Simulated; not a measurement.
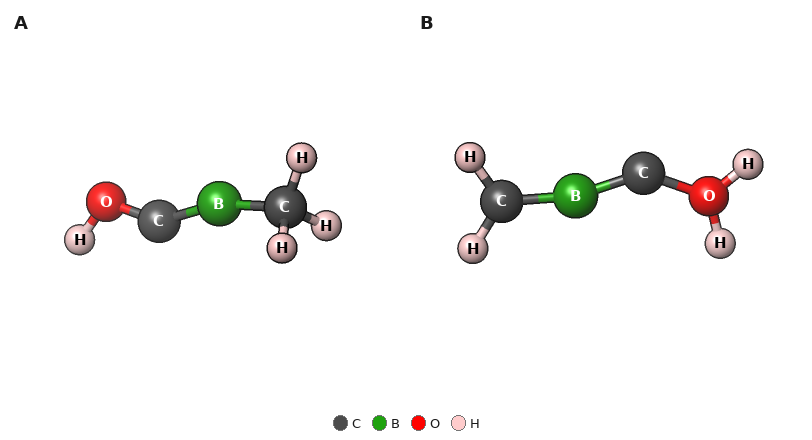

2 stationary structures of one formula. State: charge +1, singlet. Geometries: PBE0-D4/def2-TZVP. Electronic energies: RHF-CCSD(T) (frozen core)/def2-TZVPP, without zero-point energy. No frequency run is at hand to confirm each as a minimum. Each is one conformer, not always the lowest.

**Rank them by energy, lowest first.**

A is lowest; B lies 41.8 kcal/mol above it (Cs).

Give E(B) − E(A) in kcal/mol at these levels too: ωB97M-V/def2-TZVPP; PBE0-D4/def2-TZVPP; RHF-CCSD(T) (frozen core)/def2-TZVPP; PBE0-D4/def2-TZVP; B3LYP-D4/def2-TZVPP; r2SCAN-D4/def2-TZVPP; PBE-D4/def2-TZVPP.

```tsv
level	E(B) − E(A) (kcal/mol)
ωB97M-V/def2-TZVPP	+47.4
PBE0-D4/def2-TZVPP	+43.9
RHF-CCSD(T) (frozen core)/def2-TZVPP	+41.8
PBE0-D4/def2-TZVP	+44.5
B3LYP-D4/def2-TZVPP	+41.8
r2SCAN-D4/def2-TZVPP	+41.5
PBE-D4/def2-TZVPP	+39.8
```

Run times: 14 timed runs behind this (inputs of 8 atoms) took 1.9 to 61 s of wall time each (median 3.9 s), on 2 threads of Arm Neoverse V1. The hosts were shared, and the program was a development build.
